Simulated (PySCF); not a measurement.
C8H6O3Ru (SMILES O=[CH][Ru+]1234(<-[C-]#[O+])(<-[C-]#[O+])<-[cH]5[cH]->1[cH]->2[cH-]->3[cH]->45)

```xyz
18

Ru    0.0031    0.1377   -0.5309
C    -0.9664    0.3954    1.4945
C     0.0503    1.4097    1.3895
C     1.2974    0.7635    1.2660
C     1.0699   -0.6576    1.2945
C    -0.3231   -0.8696    1.4689
H    -2.0332    0.5690    1.6242
H    -0.1145    2.4861    1.3930
H     2.2638    1.2538    1.1575
H     1.8329   -1.4324    1.2463
H    -0.8164   -1.8400    1.4684
C     1.3218    0.0832   -1.8401
O     2.1549    0.0644   -2.6283
C    -1.0796    1.2094   -1.5937
O    -1.7529    1.8879   -2.2282
C    -0.8294   -1.4982   -1.4537
O    -1.0950   -2.5286   -0.8946
H    -1.0398   -1.4168   -2.5555
```

Geometry: PBE0-D3(BJ)/def2-SVP; core potentials replace the inner electrons of Ru.

All numbers below come from PySCF 2.14.0, PBE0/def2-SVPD, SCF density, gas phase, scalar-relativistic core potentials on the heavy atoms.

What will maps of the electron density and electron localisation function show?

C–C (1.41 Å): ρ at the midpoint is about 2 e/Å³; the ELF peaks at about 0.95 between the atoms (a covalent bond).
C–H (1.09 Å): ρ is about 2 e/Å³ halfway; the ELF climbs to about 1 towards the hydrogen, as it does in any bond to H (a covalent bond by its length).

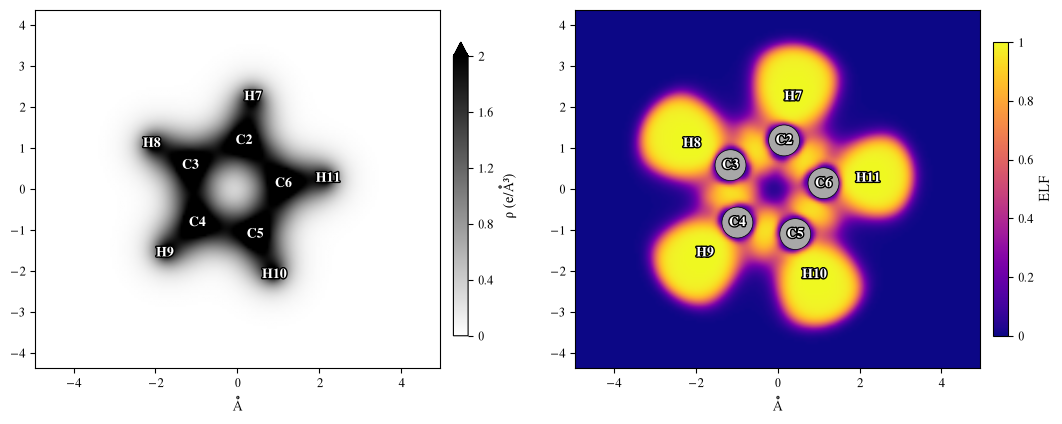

Computed electron density and electron localisation function on the plane of atoms C3, C4 and H9, in this order. Grey discs cover the atomic cores in the ELF map. 

Run time: the TDDFT PBE0/def2-SVPD run behind this (18 atoms in its input) took 7 min of wall time on one thread of Intel Xeon at 2.5 GHz, with a peak memory of 1.5 GiB. The host was shared, so the time is rough.
